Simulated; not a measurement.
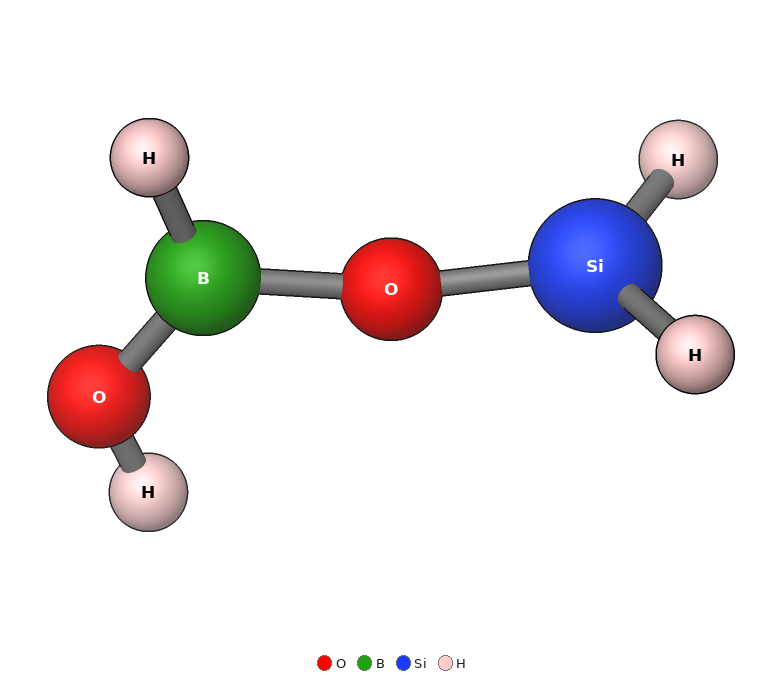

State: charge +1, singlet. Computed geometry: PBE0-D4/def2-TZVP optimisation. No frequency run is at hand to confirm it as a minimum.

What does the picture show?

Formula BH₄O₂Si⁺. This geometry has Cs symmetry. Coordination, clear cases only: 1 O bent; 1 B trigonal planar; 1 Si trigonal planar.

The PBE0-D4/def2-TZVP run behind this (8 atoms in its input) took 19 s (wall time) on 2 threads of Arm Neoverse V2. The host was shared, and the program was a development build.
